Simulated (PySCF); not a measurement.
## Electronic structure of C$_{5}$H$_{10}$BNSi in real space

The calculation's input:

```
{"job": {"kind": "nmr", "xc": "PBE", "basis": "pcSseg-1", "solvent": "dimethylsulfoxide", "pop": false}, "charge": 0, "multiplicity": 1}
N      2.634527    -0.462189     0.417001
B      1.396319    -0.214062    -0.165172
C      0.468620    -1.432827    -0.472864
C     -0.840028    -1.607637    -0.317711
C     -1.835987    -0.709961     0.345525
Si    -1.544923     1.176112     0.461245
C     -0.082935     1.869878    -0.483438
C      1.082544     1.242180    -0.641638
H      2.925480    -1.370254     0.738884
H      3.313332     0.255674     0.608368
H      0.996358    -2.277938    -0.912127
H     -1.278943    -2.549924    -0.641201
H     -1.970998    -1.085780     1.365559
H     -2.799855    -0.874008    -0.144503
H     -1.397468     1.536724     1.886022
H     -2.761068     1.840720    -0.044706
H     -0.191593     2.885741    -0.853559
H      1.886616     1.777550    -1.145684
```

Launched as:

```sh
OMP_NUM_THREADS=1 python ens_run.py task.json out
```

Geometry: GFN2-xTB.

Level of theory: PySCF 2.14.0, PBE/pcSseg-1, SCF density, in a dimethylsulfoxide solvent model, non-relativistic.

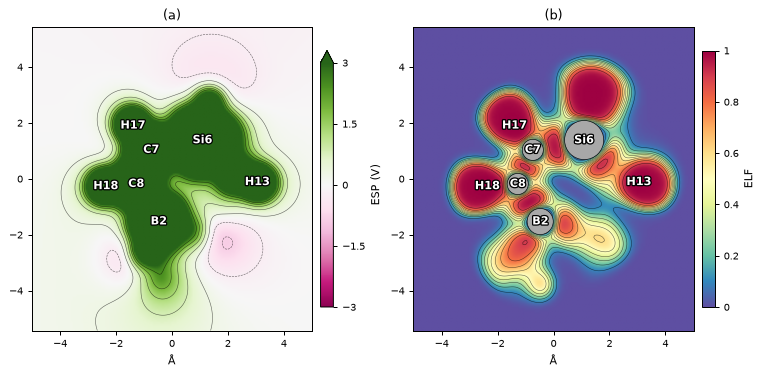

Figure 1. (a) molecular electrostatic potential; (b) ELF on the plane of atoms C7, C8 and H18. Grey discs cover the atomic cores in the ELF map.

> What does the map show?

- Atoms in the plane: B, Si, C and H.
- C–C (1.33 Å): the ELF peaks at about 0.90 between the atoms: a short, multiple covalent bond.
- C–B (1.56 Å): the ELF peaks at about 1 between the atoms; localised, covalent bonding.
- C–Si (1.87 Å): the ELF peaks at about 0.95 between the atoms: a shared electron pair.
- C–H (1.09 Å): the ELF climbs to about 1 towards the hydrogen, as it does in any bond to H (an ordinary covalent bond to hydrogen).
- In this plane, outside the dense part of the molecule, the potential is most negative (−0.9 V) near C3, which lies off the plane.

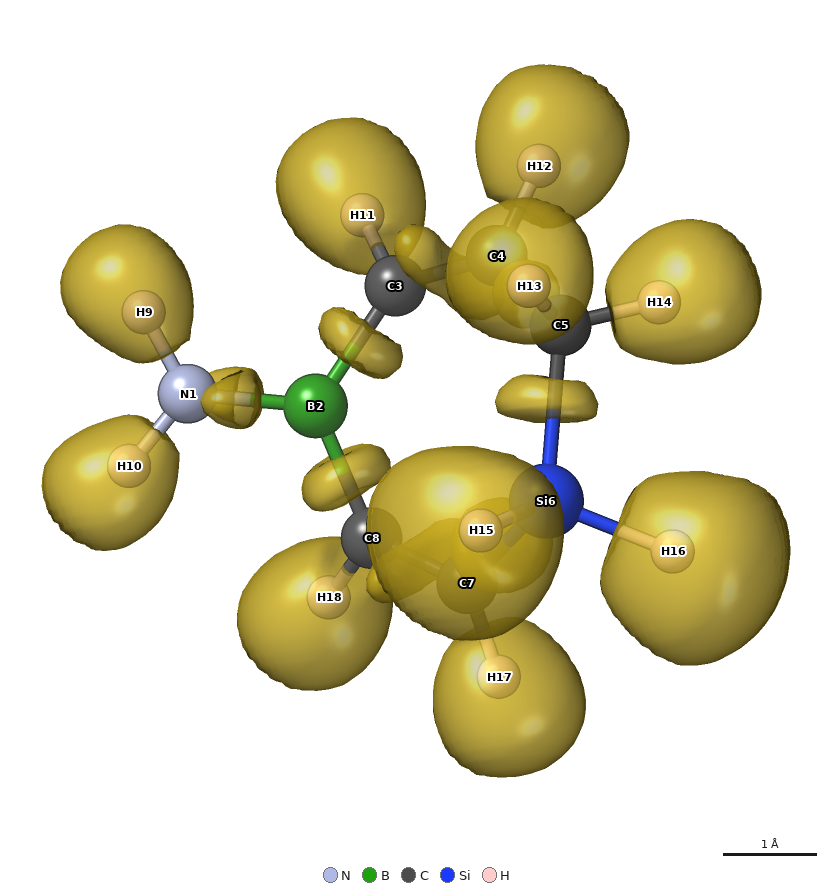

Figure 2. Isosurface of the electron localisation function at 0.85 (yellow), seen at a tilt. Core shells and regions of very low density are left out.

> What do the ELF domains correspond to?

At this value the surface marks out two regions between bonded B–C atoms (shared pairs), one region between bonded B–N atoms (shared pairs), three regions between bonded C–C atoms (shared pairs), two regions between bonded C–Si atoms (shared pairs) and ten regions around hydrogen nuclei. Along the contacts the grid gives the following. B–N (1.39 Å): the ELF peaks at about 0.95 between the atoms (a short, strongly polar bond).

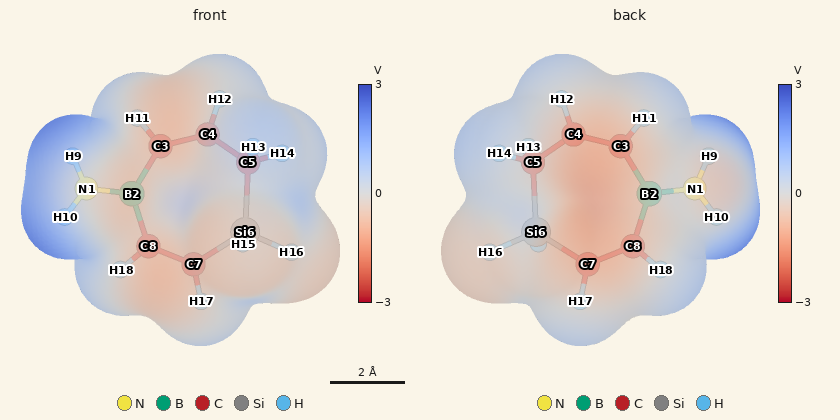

Figure 3. The electrostatic potential painted on the density surface at 0.002 e/bohr³, seen from the front and from behind; red is negative and blue positive.

> Where is the surface potential most negative and most positive?

The most negative region (about −1.2 V) lies over the π face of C3, C4, C7 and C8, the most positive (about +2.0 V) over H9 and H10.

> How polar is the molecule by this calculation?

Its dipole moment is 2.53 D.

Time and hardware: the PBE/pcSseg-1 NMR shielding run behind this (18 atoms in its input) took 29 s (wall time) on one thread of Intel Xeon Platinum 8488C, with a peak memory of 0.9 GiB. The host was shared with other jobs.
